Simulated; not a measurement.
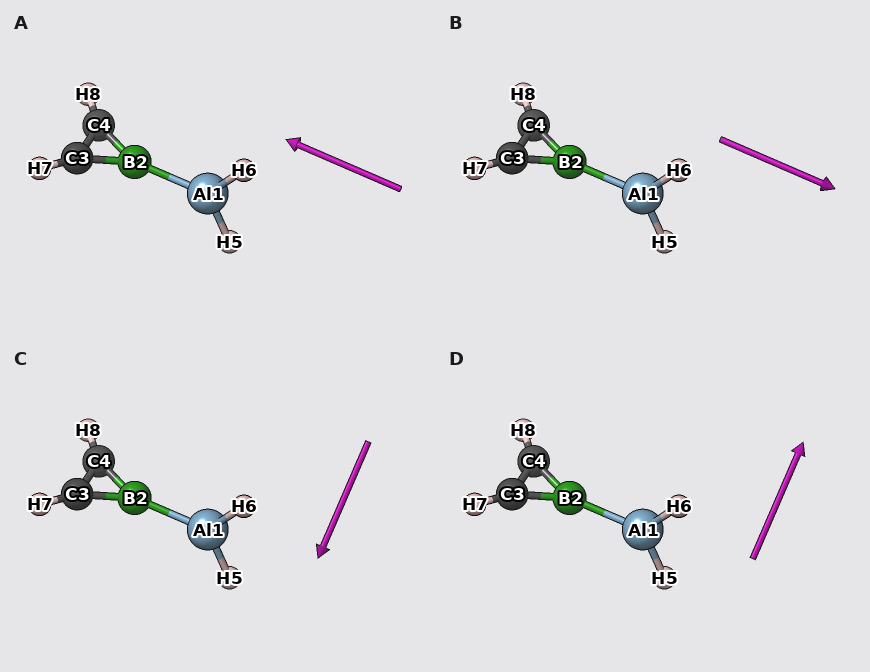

The same molecule four times, each with an arrow. The computed structure is the end point of a PBE0-D4/def2-TZVP optimisation. No frequency run is at hand to confirm it as a minimum. Properties computed with RKS PBE0-D4/def2-TZVP.

Which arrow points along the dipole moment, from the negative to the positive end?

Answer. A. The dipole moment is 1.90 D; it points from the side of H5, H6 to the side of H7, H8 (the outermost atoms at the two ends).

Time and hardware: the PBE0-D4/def2-TZVP run behind this (8 atoms in its input) took 17 s on 2 threads of Arm Neoverse V2. The host was shared, and the program was a development build.
